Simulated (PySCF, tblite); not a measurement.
**C₃H₁₁BSi: geometry, infrared bands and NMR shifts**

Wanted: the infrared bands and NMR shifts of C₃H₁₁BSi (`CB[SiH2]CC`), by calculation.

The runs use tblite 0.8.0 and PySCF 2.14.0, with density-fitted response routines of our own; the level of theory stands in each step. All values are computed, except where a source is named. Atoms count from 0, in the outputs and in this text.

**1. Starting geometry**

16 atoms, charge 0, multiplicity 1; geometry from: force field or distance geometry start.

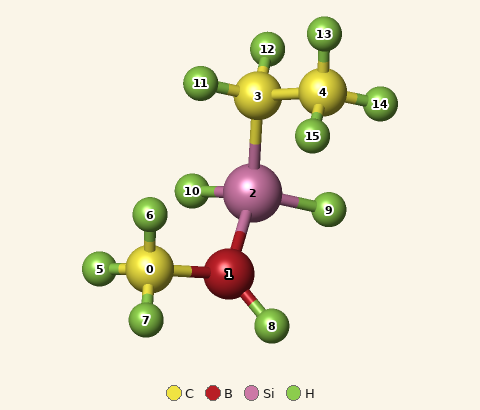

As it starts; carbon yellow, boron red, silicon pink, hydrogen green, atoms numbered.

**2. Geometry optimisation with GFN2-xTB**

The job: settings as JSON, then the geometry in Å.

```
{"job": {"kind": "relax", "xc": "GFN2-xTB", "basis": "xTB"}, "charge": 0, "multiplicity": 1}
C      2.281800     0.452100     0.481900
B      1.289100     0.701700    -0.751000
Si    -0.054200    -0.624400    -1.175300
C     -1.198200    -0.887600     0.280700
C     -1.963700     0.372800     0.647800
H      2.849300    -0.475800     0.312400
H      1.683300     0.361600     1.413400
H      2.977000     1.317100     0.581000
H      1.380200     1.684700    -1.378200
H     -0.854800    -0.154700    -2.324800
H      0.592400    -1.891400    -1.522400
H     -0.592900    -1.221000     1.162000
H     -1.921600    -1.701100     0.046900
H     -2.633600     0.173000     1.495800
H     -2.579900     0.716200    -0.221400
H     -1.261600     1.185800     0.939600
```

Command:

```sh
> OMP_NUM_THREADS=1 python probes_run.py task.json out
```

This one command runs all jobs of the session in turn.

The log of the run:

```text
step      E/eV     max force
  0    -406.76185    1.244
  1    -406.85355    0.587
  2    -406.89382    0.453
  3    -406.90975    0.352
  4    -406.92267    0.307
  5    -406.93141    0.233
  6    -406.93975    0.271
  7    -406.94600    0.225
  8    -406.95051    0.161
  9    -406.95324    0.134
 10    -406.95498    0.105
 11    -406.95619    0.102
 12    -406.95712    0.079
 13    -406.95767    0.058
 14    -406.95795    0.042
 15    -406.95811    0.033
 16    -406.95827    0.040
 17    -406.95847    0.042
 18    -406.95865    0.033
 19    -406.95875    0.019
 20    -406.95882    0.017
 21    -406.95887    0.027
 22    -406.95893    0.028
 23    -406.95897    0.016
 24    -406.95900    0.012
 25    -406.95903    0.017
 26    -406.95907    0.029
 27    -406.95913    0.033
 28    -406.95918    0.022
 29    -406.95922    0.015
 30    -406.95924    0.016
 31    -406.95928    0.019
 32    -406.95932    0.021
 33    -406.95936    0.018
 34    -406.95940    0.019
 35    -406.95944    0.016
 36    -406.95948    0.020
 37    -406.95951    0.015
 38    -406.95954    0.012
 39    -406.95956    0.011
 40    -406.95958    0.014
 41    -406.95960    0.017
 42    -406.95963    0.017
 43    -406.95967    0.016
 44    -406.95970    0.016
 45    -406.95973    0.016
 46    -406.95977    0.017
 47    -406.95981    0.021
 48    -406.95986    0.023
 49    -406.95990    0.019
 50    -406.95994    0.015
 51    -406.95998    0.018
 52    -406.96004    0.029
 53    -406.96011    0.036
 54    -406.96020    0.030
 55    -406.96027    0.022
 56    -406.96033    0.018
 57    -406.96040    0.035
 58    -406.96051    0.047
 59    -406.96062    0.040
 60    -406.96072    0.021
 61    -406.96079    0.022
 62    -406.96088    0.031
 63    -406.96099    0.041
 64    -406.96110    0.030
 65    -406.96121    0.022
 66    -406.96131    0.027
 67    -406.96145    0.052
 68    -406.96164    0.065
 69    -406.96184    0.052
 70    -406.96198    0.038
 71    -406.96214    0.044
 72    -406.96232    0.042
 73    -406.96273    0.029
 74    -406.96284    0.024
 75    -406.96295    0.022
 76    -406.96301    0.020
 77    -406.96308    0.016
 78    -406.96315    0.014
 79    -406.96322    0.016
 80    -406.96325    0.014
 81    -406.96328    0.011
 82    -406.96330    0.011
 83    -406.96334    0.015
 84    -406.96338    0.016
 85    -406.96342    0.018
 86    -406.96347    0.021
 87    -406.96354    0.022
 88    -406.96366    0.032
 89    -406.96380    0.029
 90    -406.96395    0.026
 91    -406.96405    0.024
 92    -406.96415    0.027
 93    -406.96433    0.035
 94    -406.96468    0.043
 95    -406.96514    0.043
 96    -406.96550    0.046
 97    -406.96516    0.093
 98    -406.96583    0.032
 99    -406.96595    0.029
100    -406.96650    0.029
101    -406.96660    0.029
102    -406.96681    0.029
103    -406.96695    0.027
104    -406.96719    0.031
105    -406.96735    0.035
106    -406.96745    0.026
107    -406.96752    0.022
108    -406.96758    0.018
109    -406.96765    0.018
110    -406.96770    0.016
111    -406.96776    0.018
112    -406.96782    0.022
113    -406.96791    0.022
114    -406.96801    0.020
115    -406.96809    0.019
116    -406.96815    0.022
117    -406.96822    0.026
118    -406.96830    0.026
119    -406.96837    0.025
120    -406.96845    0.027
121    -406.96854    0.031
122    -406.96865    0.034
123    -406.96875    0.030
124    -406.96885    0.023
125    -406.96893    0.025
126    -406.96900    0.026
127    -406.96906    0.019
128    -406.96910    0.013
129    -406.96912    0.011
130    -406.96913    0.013
131    -406.96914    0.010
132    -406.96915    0.011
133    -406.96916    0.009
```

Relaxation path: (not every step is listed)

```tsv
step	energy from step 0 (eV)	largest force (eV/Å)
0	0.0000	1.2445
1	-0.0917	0.5871
2	-0.1320	0.4526
3	-0.1479	0.3518
4	-0.1608	0.3065
5	-0.1696	0.2334
6	-0.1779	0.2706
7	-0.1842	0.2254
8	-0.1887	0.1607
20	-0.1970	0.0166
32	-0.1975	0.0210
44	-0.1979	0.0162
56	-0.1985	0.0184
68	-0.1998	0.0650
80	-0.2014	0.0142
92	-0.2023	0.0270
104	-0.2053	0.0308
116	-0.2063	0.0216
128	-0.2073	0.0130
129	-0.2073	0.0110
130	-0.2073	0.0127
131	-0.2073	0.0103
132	-0.2073	0.0110
133	-0.2073	0.0093
```

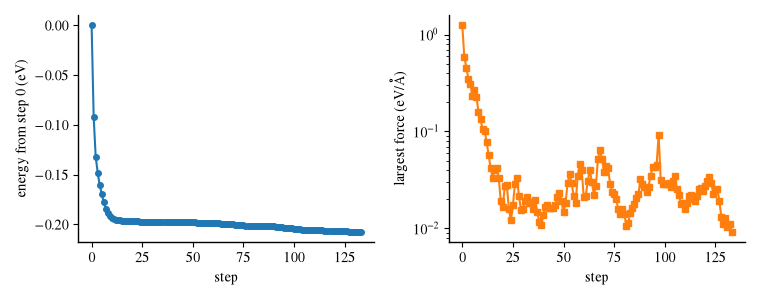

Energy and force, step by step.

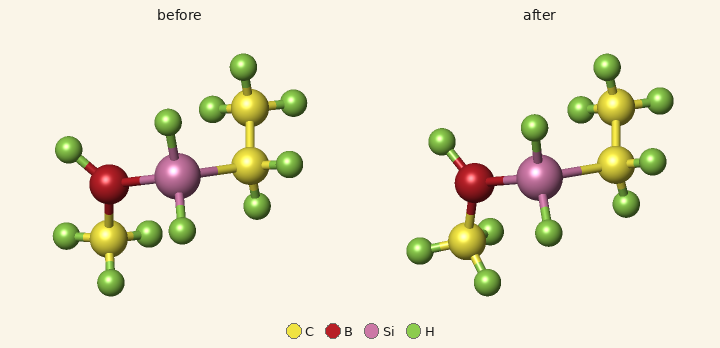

The geometry before (left) and after (right).

Distances of close pairs at the start and the end, largest changes first:

```tsv
bond	before (Å)	after (Å)	change (Å)
Si2–C3	1.870	1.920	+0.050
C0–B1	1.602	1.571	-0.032
C4–H14	1.119	1.088	-0.031
B1–Si2	1.935	1.963	+0.028
C3–H11	1.120	1.092	-0.028
C0–H7	1.114	1.089	-0.025
C4–H15	1.113	1.089	-0.024
C3–H12	1.113	1.090	-0.023
```

The next job starts from the end point, and lists it.

**3. Harmonic vibrations with GFN2-xTB**

The job: settings as JSON, then the geometry in Å.

```
{"job": {"kind": "ir", "xc": "GFN2-xTB", "basis": "xTB"}, "charge": 0, "multiplicity": 1}
C      2.396228     0.478710     0.410191
B      1.262429     0.779462    -0.634703
Si    -0.007018    -0.611409    -1.189594
C     -1.253465    -0.915301     0.238906
C     -2.014963     0.344760     0.630427
H      2.662543    -0.571163     0.514709
H      2.028059     0.805818     1.386694
H      3.309673     1.047685     0.240383
H      1.166079     1.891951    -1.003337
H     -0.829396    -0.321089    -2.381860
H      0.586588    -1.935101    -1.470985
H     -0.720698    -1.296022     1.112460
H     -1.967289    -1.687641    -0.048575
H     -2.720157     0.144447     1.437085
H     -2.575894     0.730702    -0.218227
H     -1.330318     1.123133     0.965015
```

The log of the run:

```text
mode    cm-1     km/mol
  1      22.2      0.07
  2      62.2      0.48
  3      72.1      1.78
  4     126.7      1.05
  5     218.8      0.93
  6     234.5      0.96
  7     271.9      2.44
  8     456.6     58.70
  9     554.7     27.63
 10     580.7     12.00
 11     617.9     13.37
 12     647.2     74.98
 13     696.9     88.91
 14     749.6    100.13
 15     767.9     45.42
 16     832.7    276.07
 17     864.1      2.98
 18     976.7     22.60
 19    1017.1      2.65
 20    1019.0     15.18
 21    1078.9      5.60
 22    1129.6     67.96
 23    1244.8      3.21
 24    1280.9      6.75
 25    1378.3     31.19
 26    1419.6      0.32
 27    1472.7      4.47
 28    1491.8      0.66
 29    1498.1      1.95
 30    1513.2      0.44
 31    1516.8      2.93
 32    2140.0    523.77
 33    2157.9    253.07
 34    2598.8    127.00
 35    2963.3     18.44
 36    2965.8     40.34
 37    2987.0     23.03
 38    3000.2     65.47
 39    3011.0     76.55
 40    3011.6     14.92
 41    3025.9     24.47
 42    3028.8     35.01
```

Which atoms move in the most intense modes:

```tsv
cm⁻¹	km/mol	atoms
647	75.0	H9 32 %, H10 29 %
697	88.9	C3 31 %, Si2 29 %, H11 10 %
750	100.1	H12 19 %, H11 18 %, C3 12 %
833	276.1	H10 47 %, H9 47 %
2140	523.8	H10 64 %, H9 32 %
2158	253.1	H9 65 %, H10 33 %
2599	127.0	H8 92 %
3011	76.5	H7 51 %, H15 32 %
```

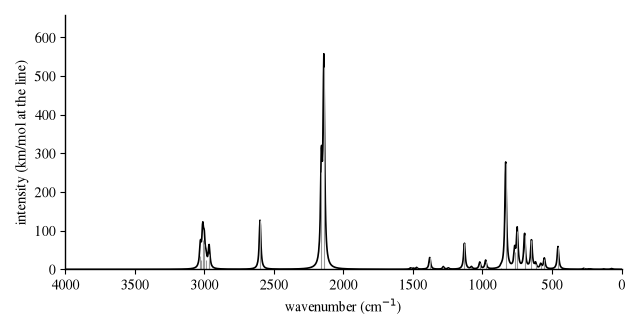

The infrared spectrum from these modes, unscaled. Lines are broadened to a width of 14 cm⁻¹ (Lorentzian).

**4. NMR shieldings: PBE0/pcSseg-1**

Settings changed since step 3:

```diff
@@ -1,2 +1,2 @@
-{"job": {"kind": "ir", "xc": "GFN2-xTB", "basis": "xTB"}, "charge": 0, "multiplicity": 1}
+{"job": {"kind": "nmr", "xc": "PBE0", "basis": "pcSseg-1"}, "charge": 0, "multiplicity": 1}
 C      2.396228     0.478710     0.410191
```

With the program's defaults for keys left out, this is: GIAO PBE0/pcSseg-1 NMR shielding, non-relativistic, gas phase.

The log of the run:

```text
coarse grid: 12792 points
cycle   1  E = -434.8364550012  dE =  6.511e-02  |g| = 4.251e-01  |ddm| = 3.288e+00
cycle   2  E = -434.8222844047  dE =  1.417e-02  |g| = 4.878e-01  |ddm| = 7.485e-01
cycle   3  E = -434.8852344864  dE = -6.295e-02  |g| = 3.754e-02  |ddm| = 4.251e-01
cycle   4  E = -434.8855540417  dE = -3.196e-04  |g| = 1.864e-02  |ddm| = 5.610e-02
cycle   5  E = -434.8856457039  dE = -9.166e-05  |g| = 3.927e-03  |ddm| = 1.888e-02
cycle   6  E = -434.8856498788  dE = -4.175e-06  |g| = 5.865e-04  |ddm| = 5.030e-03
final grid: 115856 points
cycle   7  E = -434.9125378583  dE = -2.713e-05  |g| = 7.663e-03  |ddm| = 2.278e-02
cycle   8  E = -434.9125313615  dE =  6.497e-06  |g| = 9.166e-03  |ddm| = 1.342e-02
cycle   9  E = -434.9125532714  dE = -2.191e-05  |g| = 4.709e-04  |ddm| = 7.489e-03
cycle  10  E = -434.9125533260  dE = -5.467e-08  |g| = 1.785e-04  |ddm| = 6.158e-04
cycle  11  E = -434.9125533345  dE = -8.468e-09  |g| = 2.755e-05  |ddm| = 1.807e-04
cycle  12  E = -434.9125533347  dE = -1.867e-10  |g| = 7.895e-06  |ddm| = 3.789e-05
converged SCF energy = -434.9125533347

GIAO shielding tensors (ppm)
atom      isotropic    diamagn.    paramagn.     s11        s22        s33       span
  0 C      163.419     252.754     -89.334    127.048    168.911    194.300     67.252
  1 B      -16.827     196.535    -213.362   -131.830    -59.940    141.290    273.120
  2 Si     422.471     881.206    -458.735    401.135    420.809    445.470     44.335
  3 C      178.888     252.228     -73.340    171.945    178.805    185.913     13.968
  4 C      171.136     247.953     -76.817    161.293    166.001    186.114     24.821
  5 H       29.435      31.480      -2.045     25.881     29.951     32.474      6.594
  6 H       30.792      31.149      -0.357     26.535     29.815     36.027      9.491
  7 H       29.584      28.426       1.158     25.730     27.906     35.117      9.387
  8 H       21.257      30.826      -9.569     10.084     25.915     27.772     17.688
  9 H       27.736      29.858      -2.123     25.076     25.592     32.539      7.463
 10 H       27.724      29.831      -2.107     24.726     25.856     32.591      7.866
 11 H       30.747      32.885      -2.137     26.771     29.109     36.362      9.591
 12 H       30.670      30.575       0.095     25.918     28.780     37.313     11.395
 13 H       30.315      28.852       1.464     25.293     27.676     37.978     12.686
 14 H       30.504      30.103       0.401     26.431     28.920     36.160      9.729
 15 H       31.350      31.923      -0.573     26.673     30.773     36.604      9.931
```

Run time: 27 s. Hardware: 1 thread of Arm Neoverse N1, shared host; peak memory 0.71 GiB.

The references, computed at this level on geometries of the same kind, shield at (ppm): ¹H TMS 31.72, ¹³C TMS 186.9, ²⁹Si TMS 349.2, ¹¹B BF3·OEt2 100.1. Their shielding less the atom's gives the shift. The references are single molecules in the gas phase. Atoms listed in one row are averaged.

```tsv
atoms	environment	σ (ppm)	δ (ppm)	δ scaled to CDCl3
C0	methyl carbon bonded to B	163.4	23.5	21.0
C4	methyl carbon	171.1	15.8	13.5
C3	sp3 CH2 bonded to Si	178.9	8.0	5.9
H8	hydrogen on a boron bonded to C, Si	21.26	10.46	–
H9, H10	hydrogen on a silicon bonded to C, B	27.73	3.99	–
H5, H6, H7	hydrogen on a methyl carbon bonded to B	29.94	1.78	1.78
H11, H12	hydrogen on an sp3 CH2 bonded to Si	30.71	1.01	1.06
H13, H14, H15	hydrogen on a methyl carbon	30.72	0.99	1.04
B1	boron bonded to C, Si, H	-16.8	116.9	–
Si2	silicon bonded to C, B, 2 H	422.5	-73.3	–
```

The scaled column applies a straight-line fit of computed shieldings to shifts measured in CDCl3 (root-mean-square error 0.16 ppm for H, 1.9 ppm for C).

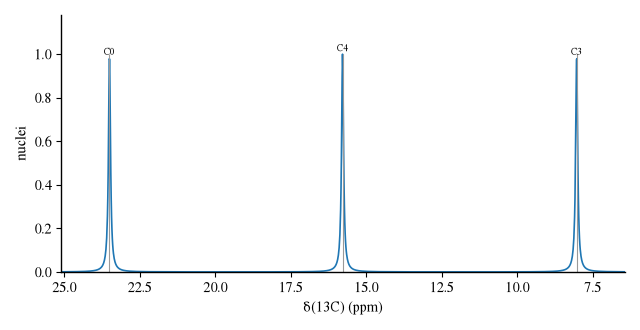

¹³C lines at the computed shifts, without couplings. Lines are broadened to a width of 0.08 ppm (Lorentzian).

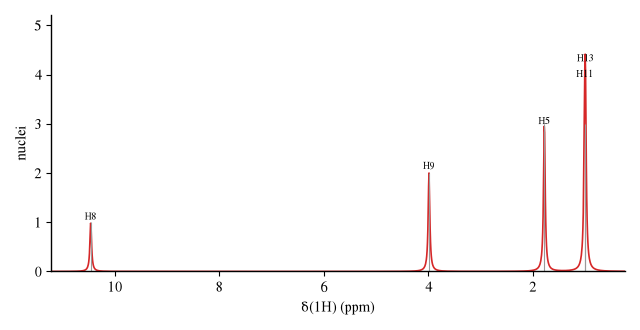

¹H lines at the computed shifts, without couplings. Lines are broadened to a width of 0.04 ppm (Lorentzian).

The run also stored atomic charges by several schemes (e):

```tsv
atoms	Mulliken	IAO	Hirshfeld	ESP fit
C0	-0.51	-0.56	-0.19	-0.50
B1	-0.05	-0.06	0.11	0.48
Si2	0.46	0.58	0.25	0.03
C3	-0.57	-0.50	-0.15	0.04
C4	-0.29	-0.41	-0.12	-0.23
```

IAO charges:

C0 -0.56; B1 -0.06; Si2 0.58; C3 -0.50; C4 -0.41; H5 0.15; H6 0.18; H7 0.16; H8 0.02; H9 -0.12; H10 -0.12; H11 0.14; H12 0.15; H13 0.14; H14 0.14; H15 0.13

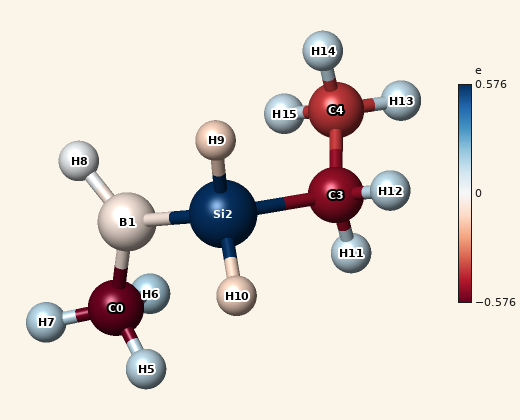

IAO charges, as colours on the atoms.

Mayer bond orders: C0–B1 1.05, B1–Si2 0.96, Si2–C3 0.92, C3–C4 1.05.

**5. Outcome**

| quantity | value |
| --- | --- |
| strongest single infrared mode (GFN2-xTB) | 2140 cm⁻¹, 524 km/mol |
| zero-point energy (GFN2-xTB) | 81.1 kcal/mol |
| ¹³C shifts against TMS (PBE0/pcSseg-1) | 23.5, 15.8, 8.0 ppm |
| ¹H shifts against TMS (PBE0/pcSseg-1, means over atoms taken as alike) | 10.46, 3.99, 1.78, 1.01, 0.99 ppm |
| ¹¹B shifts against BF3·OEt2 (PBE0/pcSseg-1) | 116.9 ppm |
| ²⁹Si shifts against TMS (PBE0/pcSseg-1) | -73.3 ppm |

**Reading.** Over 133 steps the energy fell by 0.207 eV; of the close pairs, Si2–C3 changed most, 1.870 to 1.920 Å. All 42 modes are real, so the xTB geometry is a minimum. The strongest single mode, at 2140 cm⁻¹, moves mainly H10 and H9. GFN2-xTB is a fitted tight-binding method: band positions and strengths are rough. Its intensities can rank the bands wrongly. At PBE0/pcSseg-1: The widest tensor belongs to B1: span 273 ppm, with a paramagnetic part of -213 ppm.
